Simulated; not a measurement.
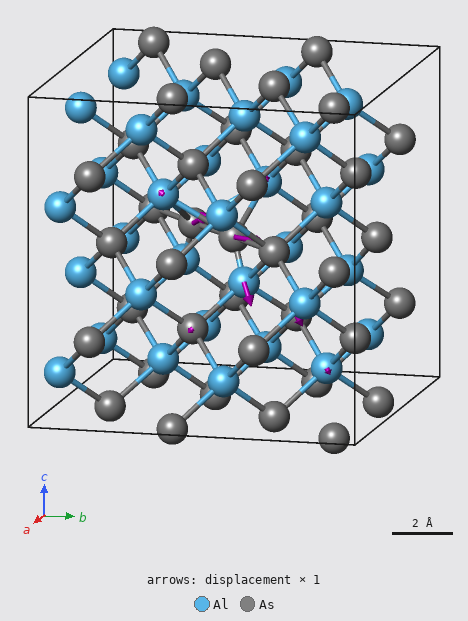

This is a relaxation of a defect cell of composition Al$_{32}$As$_{33}$ (cell charge +1). The starting structure is drawn; purple arrows show the displacements, at their true length.

A ball-and-stick model of the cell of the calculation (origin shifted), seen slightly off an axis.

Theory: DFT, PBEsol, PAW, plane waves. Settings: plane-wave cutoff 420 eV; k-point mesh 1 × 1 × 1; mesh shifted by (0.25, 0.25, 0.25); no spin polarisation; atoms relaxed in a fixed cell; force threshold 0.03 eV/Å; at most 80 steps.

**What did the optimiser do to the structure, and how much energy did it gain?**

After 12 geometry steps the energy has fallen by 19.620 eV per cell of the calculation. The largest force component goes from 35 to 0.016 eV/Å. An As atom moves most: 1.11 Å roughly along [−1 3 −1]. Largest moves by element: As 1.11 Å, Al 0.89 Å. The cell stays as it was. Among the contacts that change: Al–As 2.782 → 4.054 Å, As–As 2.690 → 3.739 Å, Al–As 1.571 → 2.492 Å, Al–As 1.594 → 2.336 Å. Bond angles that change, for instance: As–As–As 178.2° → 122.3°, Al–As–As 62.9° → 114.5°, As–Al–As 118.6° → 83.5°. Cost: 10 s on 1 × NVIDIA GB200 with 8 threads of Arm Neoverse-V2, peak memory 2 GiB.

Limits of the set-up: the cell is charged, on a uniform background, and energies carry no finite-size correction.
